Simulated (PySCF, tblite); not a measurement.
**C4H10F3P3: geometry, infrared bands and NMR shifts**

What infrared bands and NMR shifts should C4H10F3P3 (`CP(C)PP(C)C(F)(F)F`) show?

Computed with tblite 0.8.0 and PySCF 2.14.0, with density-fitted response routines of our own, on a single molecule in the gas phase. Atoms are numbered from 0 throughout.

## (1) The molecule as given

20 atoms, charge 0, multiplicity 1; geometry from: force field or distance geometry start.

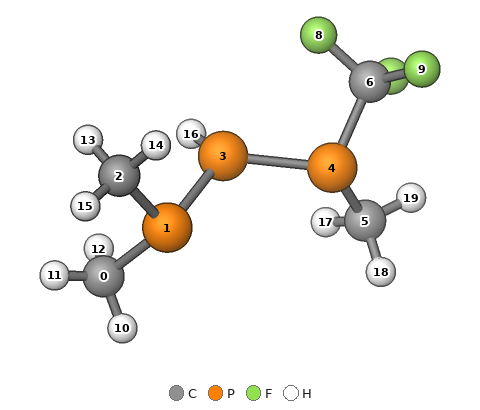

The starting geometry (carbon grey, phosphorus orange, fluorine green, hydrogen white), atoms numbered.

## (2) Geometry optimisation with GFN2-xTB

The job: settings as JSON, then the geometry in Å.

```
{"job": {"kind": "relax", "xc": "GFN2-xTB", "basis": "xTB"}, "charge": 0, "multiplicity": 1}
C      2.807300     1.270700    -0.865500
P      1.867300     0.300800     0.423600
C      2.929300    -1.184500     0.900700
P      0.016400    -0.502200    -0.335900
P     -1.789300     0.093500     0.693000
C     -2.637600     1.580700    -0.021000
C     -3.011900    -1.306400     0.541300
F     -3.946600    -0.972700    -0.405600
F     -2.306800    -2.408700     0.093900
F     -3.586600    -1.620100     1.770000
H      2.705500     2.347600    -0.654300
H      3.854700     0.939800    -0.871900
H      2.328100     1.011200    -1.837600
H      3.006200    -1.785800    -0.040200
H      2.389000    -1.791000     1.657500
H      3.933100    -0.902500     1.215600
H     -0.063300    -0.688300    -1.736900
H     -2.288200     1.696200    -1.060100
H     -2.475300     2.492900     0.594600
H     -3.736700     1.439200    -0.063900
```

The run is started by

```
> OMP_NUM_THREADS=1 python probes_run.py task.json out
```

The driver reads the jobs from task.json and runs them one after another.

The program printed:

```text
step      E/eV     max force
  0    -962.08122    2.980
  1    -962.59268    1.984
  2    -963.04783    1.593
  3    -963.19032    1.253
  4    -963.29785    0.808
  5    -963.35661    0.881
  6    -963.47188    1.043
  7    -963.54821    1.049
  8    -963.63028    0.962
  9    -963.67614    0.525
 10    -963.70744    0.482
 11    -963.73799    0.677
 12    -963.77276    0.774
 13    -963.81025    0.671
 14    -963.85217    0.553
 15    -963.89430    0.585
 16    -963.92767    0.599
 17    -963.95445    0.535
 18    -963.98071    0.385
 19    -964.00629    0.512
 20    -964.03281    0.460
 21    -964.05518    0.412
 22    -964.07034    0.293
 23    -964.07938    0.288
 24    -964.08766    0.245
 25    -964.09610    0.226
 26    -964.10695    0.244
 27    -964.11704    0.211
 28    -964.12537    0.216
 29    -964.13371    0.225
 30    -964.14246    0.212
 31    -964.15081    0.221
 32    -964.15740    0.178
 33    -964.16170    0.134
 34    -964.16548    0.138
 35    -964.17059    0.174
 36    -964.17731    0.217
 37    -964.18449    0.205
 38    -964.19125    0.175
 39    -964.19749    0.208
 40    -964.20423    0.219
 41    -964.21360    0.287
 42    -964.22970    0.271
 43    -964.24859    0.324
 44    -964.26818    0.264
 45    -964.27684    0.606
 46    -964.30252    0.421
 47    -964.31621    0.304
 48    -964.33007    0.204
 49    -964.33337    0.153
 50    -964.33743    0.120
 51    -964.34190    0.110
 52    -964.34467    0.122
 53    -964.34790    0.168
 54    -964.35121    0.176
 55    -964.35439    0.143
 56    -964.35700    0.091
 57    -964.35903    0.114
 58    -964.36086    0.097
 59    -964.36261    0.085
 60    -964.36412    0.081
 61    -964.36560    0.092
 62    -964.36726    0.103
 63    -964.36903    0.095
 64    -964.37079    0.107
 65    -964.37212    0.085
 66    -964.37316    0.066
 67    -964.37398    0.062
 68    -964.37474    0.071
 69    -964.37546    0.068
 70    -964.37622    0.058
 71    -964.37695    0.057
 72    -964.37770    0.056
 73    -964.37855    0.076
 74    -964.37954    0.080
 75    -964.38056    0.066
 76    -964.38144    0.050
 77    -964.38207    0.054
 78    -964.38279    0.065
 79    -964.38377    0.067
 80    -964.38484    0.064
 81    -964.38584    0.058
 82    -964.38678    0.064
 83    -964.38784    0.086
 84    -964.38903    0.092
 85    -964.39016    0.085
 86    -964.39112    0.085
 87    -964.39214    0.079
 88    -964.39361    0.080
 89    -964.39564    0.081
 90    -964.39680    0.073
 91    -964.39756    0.056
 92    -964.39814    0.062
 93    -964.39867    0.065
 94    -964.39928    0.053
 95    -964.39984    0.048
 96    -964.40044    0.060
 97    -964.40114    0.063
 98    -964.40206    0.066
 99    -964.40323    0.086
100    -964.40462    0.077
101    -964.40584    0.079
102    -964.40697    0.084
103    -964.40831    0.086
104    -964.41045    0.122
105    -964.41352    0.120
106    -964.41737    0.182
107    -964.42059    0.182
108    -964.42542    0.122
109    -964.42912    0.163
110    -964.43215    0.154
111    -964.43549    0.159
112    -964.43831    0.115
113    -964.44006    0.085
114    -964.44250    0.095
115    -964.44665    0.160
116    -964.44989    0.138
117    -964.45270    0.124
118    -964.45365    0.169
119    -964.45587    0.110
120    -964.45695    0.100
121    -964.45873    0.094
122    -964.46086    0.090
123    -964.46395    0.101
124    -964.46678    0.096
125    -964.46969    0.115
126    -964.47130    0.135
127    -964.47357    0.108
128    -964.47529    0.095
129    -964.47705    0.073
130    -964.47835    0.080
131    -964.47966    0.075
132    -964.48097    0.076
133    -964.48249    0.088
134    -964.48339    0.088
135    -964.48429    0.068
136    -964.48476    0.046
137    -964.48531    0.056
138    -964.48581    0.062
139    -964.48670    0.064
140    -964.48758    0.065
141    -964.48838    0.056
142    -964.48893    0.047
143    -964.48940    0.051
144    -964.48989    0.049
145    -964.49035    0.048
146    -964.49071    0.037
147    -964.49099    0.039
148    -964.49121    0.034
149    -964.49142    0.030
150    -964.49160    0.027
151    -964.49177    0.031
152    -964.49195    0.036
153    -964.49215    0.038
154    -964.49238    0.035
155    -964.49260    0.033
156    -964.49279    0.028
157    -964.49295    0.024
158    -964.49307    0.020
159    -964.49316    0.019
160    -964.49324    0.022
161    -964.49332    0.024
162    -964.49341    0.023
163    -964.49350    0.024
164    -964.49360    0.023
165    -964.49372    0.026
166    -964.49390    0.031
167    -964.49414    0.032
168    -964.49440    0.042
169    -964.49467    0.043
170    -964.49492    0.031
171    -964.49516    0.028
172    -964.49538    0.033
173    -964.49559    0.034
174    -964.49583    0.031
175    -964.49609    0.028
176    -964.49632    0.031
177    -964.49652    0.036
178    -964.49667    0.033
179    -964.49679    0.022
180    -964.49689    0.028
181    -964.49701    0.038
182    -964.49716    0.041
183    -964.49738    0.033
184    -964.49757    0.025
185    -964.49784    0.030
186    -964.49807    0.033
187    -964.49826    0.033
188    -964.49843    0.046
189    -964.49852    0.031
190    -964.49866    0.026
191    -964.49873    0.016
192    -964.49879    0.020
193    -964.49884    0.015
194    -964.49891    0.017
195    -964.49895    0.015
196    -964.49903    0.016
197    -964.49912    0.017
198    -964.49918    0.017
199    -964.49923    0.013
200    -964.49928    0.015
201    -964.49933    0.023
202    -964.49940    0.025
203    -964.49950    0.021
204    -964.49962    0.019
205    -964.49975    0.021
206    -964.49990    0.026
207    -964.50008    0.025
208    -964.50030    0.031
209    -964.50050    0.048
210    -964.50064    0.040
211    -964.50086    0.038
212    -964.50107    0.040
213    -964.50125    0.041
214    -964.50144    0.024
215    -964.50163    0.037
216    -964.50178    0.030
217    -964.50188    0.033
218    -964.50197    0.025
219    -964.50205    0.022
220    -964.50210    0.023
221    -964.50216    0.023
222    -964.50223    0.027
223    -964.50234    0.028
224    -964.50248    0.034
225    -964.50267    0.034
226    -964.50144    0.180
227    -964.50293    0.046
228    -964.50302    0.049
229    -964.50329    0.028
230    -964.50352    0.071
231    -964.50388    0.022
232    -964.50423    0.023
233    -964.50371    0.235
234    -964.50487    0.045
235    -964.50509    0.064
236    -964.50558    0.062
237    -964.50587    0.050
238    -964.50626    0.033
239    -964.50663    0.033
240    -964.50600    0.122
241    -964.50679    0.032
242    -964.50687    0.026
243    -964.50702    0.025
244    -964.50712    0.023
245    -964.50725    0.018
246    -964.50734    0.025
247    -964.50742    0.021
248    -964.50748    0.027
249    -964.50753    0.022
250    -964.50758    0.015
251    -964.50762    0.019
252    -964.50769    0.020
253    -964.50776    0.026
254    -964.50783    0.025
255    -964.50790    0.032
256    -964.50797    0.026
257    -964.50809    0.020
258    -964.50814    0.024
259    -964.50826    0.021
260    -964.50837    0.022
261    -964.50848    0.023
262    -964.50857    0.023
263    -964.50869    0.025
264    -964.50880    0.021
265    -964.50892    0.023
266    -964.50904    0.030
267    -964.50920    0.037
268    -964.50941    0.038
269    -964.50972    0.036
270    -964.50991    0.028
271    -964.51008    0.031
272    -964.51020    0.024
273    -964.51028    0.021
274    -964.51033    0.017
275    -964.51036    0.014
276    -964.51041    0.011
277    -964.51042    0.008
```

Along the way: (not every step is listed)

```csv
step,energy from step 0 (eV),largest force (eV/Å)
0,0.0000,2.9800
1,-0.5115,1.9842
2,-0.9666,1.5934
3,-1.1091,1.2535
4,-1.2166,0.8076
5,-1.2754,0.8810
6,-1.3907,1.0427
7,-1.4670,1.0488
8,-1.5491,0.9620
34,-2.0843,0.1381
60,-2.2829,0.0808
86,-2.3099,0.0854
112,-2.3571,0.1145
138,-2.4046,0.0622
164,-2.4124,0.0226
190,-2.4174,0.0263
216,-2.4206,0.0296
242,-2.4257,0.0262
268,-2.4282,0.0385
272,-2.4290,0.0244
273,-2.4291,0.0214
274,-2.4291,0.0170
275,-2.4291,0.0139
276,-2.4292,0.0110
277,-2.4292,0.0076
```

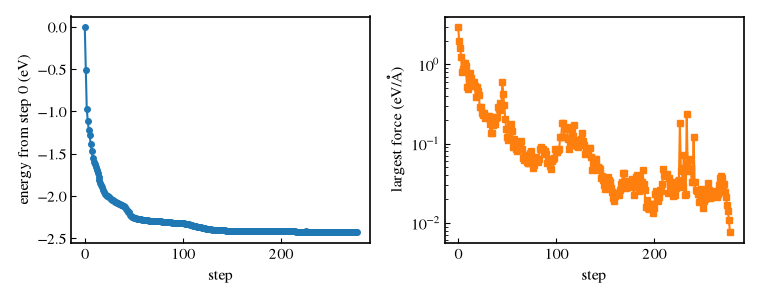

Energy and force, step by step.

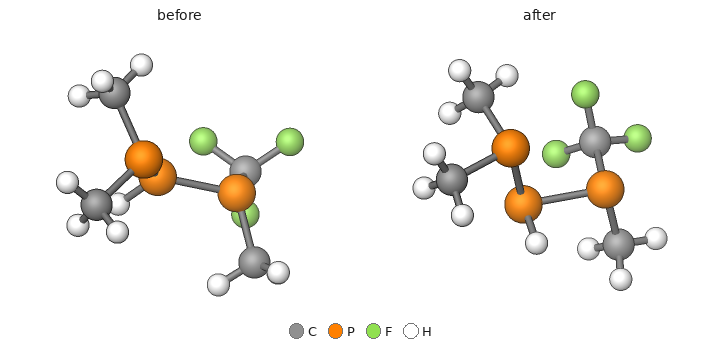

Before and after, at one scale.

Distances of close pairs at the start and the end, largest changes first:

```
  bond  before (Å)  after (Å)  change (Å)
 C6–F9       1.392      1.341      -0.051
 P1–P3       2.156      2.200      +0.044
 C6–F8       1.383      1.340      -0.043
 P1–C2       1.887      1.852      -0.036
C2–H13       1.119      1.089      -0.030
 C6–F7       1.372      1.345      -0.027
C0–H12       1.114      1.089      -0.026
C5–H18       1.112      1.089      -0.024
```

The next job starts from the end point, and lists it.

## (3) Infrared spectrum with GFN2-xTB

The job: settings as JSON, then the geometry in Å.

```
{"job": {"kind": "ir", "xc": "GFN2-xTB", "basis": "xTB"}, "charge": 0, "multiplicity": 1}
C      2.925308     0.910573    -0.846341
P      1.760957     0.361909     0.490256
C      2.003895    -1.464032     0.302098
P     -0.067958     0.574318    -0.713490
P     -1.495597     0.727247     0.926081
C     -2.971199     1.222442    -0.067879
C     -1.932756    -1.101625     0.949713
F     -1.998806    -1.670780    -0.266924
F     -1.048384    -1.818786     1.656187
F     -3.130496    -1.294843     1.521837
H      2.819951     1.981880    -1.007148
H      3.942924     0.711013    -0.514774
H      2.741244     0.383002    -1.780899
H      1.846259    -1.782906    -0.727562
H      1.316675    -1.994306     0.957230
H      3.021532    -1.705291     0.606162
H      0.049480     1.969519    -0.725095
H     -3.061219     0.620627    -0.972061
H     -2.863239     2.271811    -0.337017
H     -3.863720     1.108907     0.546589
```

The program printed:

```text
mode    cm-1     km/mol
  1      13.4      0.35
  2      31.0      0.58
  3      69.5      1.41
  4      91.4      1.52
  5     110.7      0.30
  6     156.8      0.03
  7     160.0      0.37
  8     172.3      3.29
  9     183.3      0.44
 10     189.4      0.14
 11     197.0      0.25
 12     226.1      1.85
 13     264.6      0.11
 14     285.7      0.55
 15     298.6      3.72
 16     413.2     29.41
 17     467.1     10.43
 18     473.3      3.71
 19     475.8      5.29
 20     509.0      0.52
 21     670.0      9.58
 22     692.0      5.59
 23     705.5     13.45
 24     732.8     12.63
 25     739.4     20.30
 26     776.4      0.96
 27     828.5      5.01
 28     862.3      5.15
 29     878.4     31.96
 30     891.1     12.42
 31     902.8     18.73
 32     941.5     32.91
 33    1034.3    210.46
 34    1052.0    207.82
 35    1089.4    194.87
 36    1316.8      3.98
 37    1319.1      3.12
 38    1321.9      2.50
 39    1421.9      8.30
 40    1433.0      2.22
 41    1435.8      7.17
 42    1444.9      5.14
 43    1450.6      6.68
 44    1459.0      6.21
 45    2227.3     58.27
 46    2988.9      1.57
 47    2989.9      3.36
 48    2995.4      5.88
 49    3003.8      2.18
 50    3004.7      2.14
 51    3011.1     18.66
 52    3013.9      4.49
 53    3015.9      7.03
 54    3037.2      2.53
```

The strongest bands and the atoms that carry them (share of the mass-weighted mode):

```
cm⁻¹  km/mol                                   atoms
 413    29.4               P4 54 %, F7 20 %, F9 12 %
 739    20.3      P1 23 %, C2 22 %, C0 13 %, C5 10 %
 878    32.0             H19 40 %, H18 24 %, C5 16 %
 942    32.9  H14 18 %, H10 17 %, H13 16 %, H12 14 %
1034   210.5                        C6 72 %, F7 20 %
1052   207.8               C6 71 %, F9 14 %, F8 13 %
1089   194.9                        C6 69 %, F8 14 %
2227    58.3                                H16 97 %
```

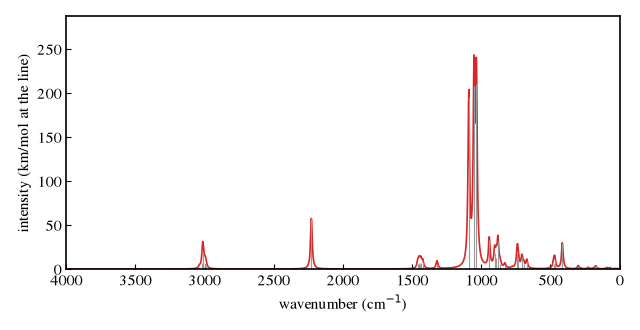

The infrared spectrum from these modes, unscaled. Lines are broadened to a width of 14 cm⁻¹ (Lorentzian).

## (4) Shielding tensors: PBE0/pcSseg-1

The job, as its differences from that of step 3:

```diff
@@ -1,2 +1,2 @@
-{"job": {"kind": "ir", "xc": "GFN2-xTB", "basis": "xTB"}, "charge": 0, "multiplicity": 1}
+{"job": {"kind": "nmr", "xc": "PBE0", "basis": "pcSseg-1"}, "charge": 0, "multiplicity": 1}
 C      2.925308     0.910573    -0.846341
```

Level: GIAO PBE0/pcSseg-1 NMR shielding, non-relativistic, gas phase.

The program printed:

```text
coarse grid: 18680 points
cycle   1  E = -1480.8735985600  dE =  1.149e+00  |g| = 9.207e-01  |ddm| = 4.046e+00
cycle   2  E = -1480.7164677237  dE =  1.571e-01  |g| = 1.366e+00  |ddm| = 1.211e+00
cycle   3  E = -1481.0270577203  dE = -3.106e-01  |g| = 7.592e-02  |ddm| = 7.633e-01
cycle   4  E = -1481.0281032988  dE = -1.046e-03  |g| = 3.965e-02  |ddm| = 1.232e-01
cycle   5  E = -1481.0284865315  dE = -3.832e-04  |g| = 8.374e-03  |ddm| = 4.474e-02
cycle   6  E = -1481.0285044210  dE = -1.789e-05  |g| = 2.363e-03  |ddm| = 1.256e-02
cycle   7  E = -1481.0285057680  dE = -1.347e-06  |g| = 4.294e-04  |ddm| = 3.101e-03
final grid: 169144 points
cycle   8  E = -1481.1073635456  dE = -5.569e-05  |g| = 1.005e-02  |ddm| = 4.000e-02
cycle   9  E = -1481.1073488659  dE =  1.468e-05  |g| = 1.296e-02  |ddm| = 1.677e-02
cycle  10  E = -1481.1073872525  dE = -3.839e-05  |g| = 7.550e-04  |ddm| = 1.019e-02
cycle  11  E = -1481.1073873709  dE = -1.184e-07  |g| = 2.735e-04  |ddm| = 1.103e-03
cycle  12  E = -1481.1073873824  dE = -1.147e-08  |g| = 1.018e-04  |ddm| = 2.601e-04
cycle  13  E = -1481.1073873845  dE = -2.116e-09  |g| = 1.358e-05  |ddm| = 1.126e-04
cycle  14  E = -1481.1073873846  dE = -3.638e-11  |g| = 5.509e-06  |ddm| = 2.067e-05
converged SCF energy = -1481.1073873846

GIAO shielding tensors (ppm)
atom      isotropic    diamagn.    paramagn.     s11        s22        s33       span
  0 C      168.819     254.488     -85.669    154.767    165.567    186.124     31.356
  1 P      394.464     968.263    -573.800    366.381    383.655    433.354     66.973
  2 C      170.059     254.896     -84.837    160.366    163.922    185.889     25.523
  3 P      436.651     969.160    -532.508    323.553    470.343    516.057    192.505
  4 P      357.043     967.839    -610.796    264.449    351.949    454.730    190.281
  5 C      175.531     254.152     -78.621    163.381    173.249    189.963     26.582
  6 C       44.281     250.512    -206.231     35.662     39.549     57.633     21.972
  7 F      247.013     477.982    -230.969    159.512    257.800    323.726    164.215
  8 F      244.910     477.208    -232.298    155.705    249.373    329.652    173.947
  9 F      246.621     470.553    -223.931    157.042    254.380    328.442    171.399
 10 H       30.590      31.054      -0.464     25.572     28.146     38.052     12.480
 11 H       30.395      29.594       0.801     25.528     26.993     38.663     13.134
 12 H       30.479      31.558      -1.079     26.103     29.148     36.186     10.083
 13 H       30.666      32.354      -1.689     27.132     28.770     36.095      8.963
 14 H       30.126      32.380      -2.254     23.962     29.733     36.683     12.721
 15 H       30.596      30.474       0.123     25.722     27.318     38.750     13.028
 16 H       29.340      33.290      -3.950     23.150     29.531     35.339     12.189
 17 H       29.838      30.769      -0.931     25.291     28.871     35.353     10.062
 18 H       30.646      30.206       0.440     25.596     28.121     38.220     12.624
 19 H       29.977      28.349       1.629     24.581     27.387     37.965     13.384
```

Run time: 3 min. Hardware: 1 thread, shared host.

Shifts follow as δ = σ(reference) − σ, with reference shieldings (ppm) from runs at the same level and on the same kind of geometry: ¹H TMS 31.72, ¹³C TMS 186.9, ¹⁹F CFCl3 170.9, ³¹P H3PO4 318.4. The references are single molecules in the gas phase, so shifts against H2O, NH3, PH3, H3PO4 or CFCl3 are not on the usual liquid scales and can be off by tens of ppm. Atoms listed in one row are averaged.

```
                       atoms                              environment  σ (ppm)  δ (ppm)  δ scaled to CDCl3
                          C6                               CF3 carbon     44.3    142.6              137.3
                      C0, C2                methyl carbon bonded to P    169.4     17.5               15.2
                          C5                methyl carbon bonded to P    175.5     11.4                9.2
                         H16   hydrogen on a phosphorus bonded to 2 P    29.34     2.38                  –
               H17, H18, H19  hydrogen on a methyl carbon bonded to P    30.15     1.56               1.58
H10, H11, H12, H13, H14, H15  hydrogen on a methyl carbon bonded to P    30.48     1.24               1.28
                          P4              phosphorus bonded to 2 C, P    357.0    -38.7                  –
                          P1              phosphorus bonded to 2 C, P    394.5    -76.1                  –
                          P3              phosphorus bonded to 2 P, H    436.7   -118.3                  –
                  F7, F8, F9                  fluorine of a CF3 group    246.2    -75.2                  –
```

The scaled column applies a straight-line fit of computed shieldings to shifts measured in CDCl3, and one for carbons that bear F (root-mean-square error 0.16 ppm for H, 1.9 ppm for C).

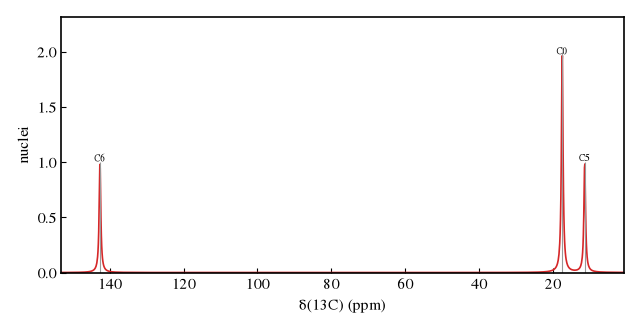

¹³C lines at the computed shifts, without couplings. Lines are broadened to a width of 0.52 ppm (Lorentzian).

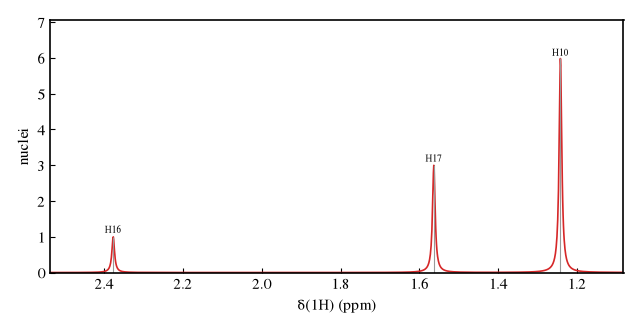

¹H lines at the computed shifts, without couplings. Lines are broadened to a width of 0.01 ppm (Lorentzian).

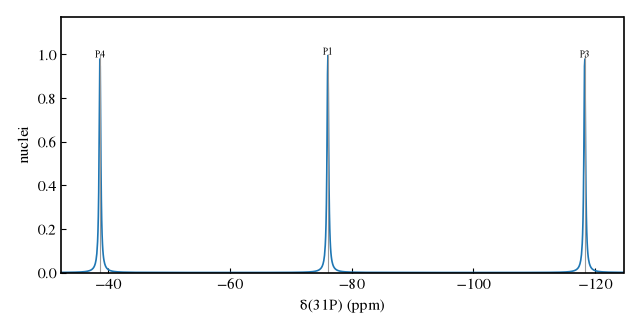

³¹P lines at the computed shifts, without couplings. Lines are broadened to a width of 0.32 ppm (Lorentzian).

Charges from the same density, by scheme (e):

```csv
atoms,Mulliken,IAO,Hirshfeld,ESP fit
"C0, C2",-0.49,-0.61,-0.17,-0.37
P1,0.08,0.34,0.10,-0.10
P3,-0.05,-0.03,0.02,-0.22
P4,0.11,0.32,0.09,-0.21
C5,-0.49,-0.61,-0.17,-0.15
C6,0.63,0.62,0.20,0.56
"F7, F8, F9",-0.27,-0.28,-0.09,-0.17
```

IAO charges:

C0 -0.61; P1 0.34; C2 -0.61; P3 -0.03; P4 0.32; C5 -0.61; C6 0.62; F7 -0.28; F8 -0.28; F9 -0.28; H10 0.16; H11 0.16; H12 0.15; H13 0.15; H14 0.17; H15 0.16; H16 -0.01; H17 0.16; H18 0.16; H19 0.17

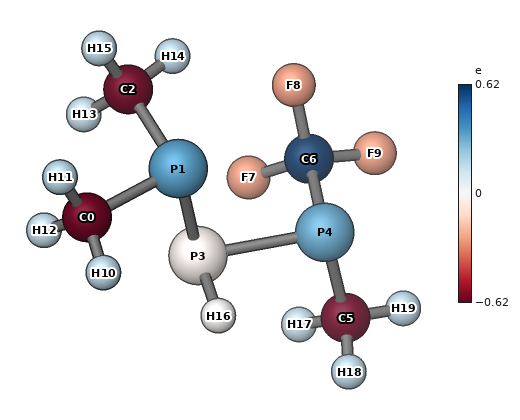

IAO charges, as colours on the atoms.

Mayer bond orders: C0–P1 0.96, P1–C2 0.97, P1–P3 0.97, P3–P4 0.97, P4–C5 0.96, P4–C6 0.88, C6–F7 0.97, C6–F8 0.97, C6–F9 0.98.

## (5) Results

| quantity | value |
| --- | --- |
| strongest single infrared mode (GFN2-xTB) | 1034 cm⁻¹, 210 km/mol |
| zero-point energy (GFN2-xTB) | 85.0 kcal/mol |
| ¹³C shifts against TMS (PBE0/pcSseg-1, means over atoms taken as alike) | 142.6, 17.5, 11.4 ppm |
| ¹H shifts against TMS (PBE0/pcSseg-1, means over atoms taken as alike) | 2.38, 1.56, 1.24 ppm |
| ³¹P shifts against H3PO4 (PBE0/pcSseg-1) | -38.7, -76.1, -118.3 ppm |
| ¹⁹F shifts against CFCl3 (PBE0/pcSseg-1, means over atoms taken as alike) | -75.2 ppm |

What this shows: Relaxing lowered the energy by 2.429 eV in 277 steps; the close pair that moved most is C6–F9, from 1.392 to 1.341 Å. No mode is imaginary among the 54: a minimum at this level. The strongest single mode, at 1034 cm⁻¹, moves mainly C6. GFN2-xTB is a fitted tight-binding method: band positions and strengths are rough. Its intensities can rank the bands wrongly.
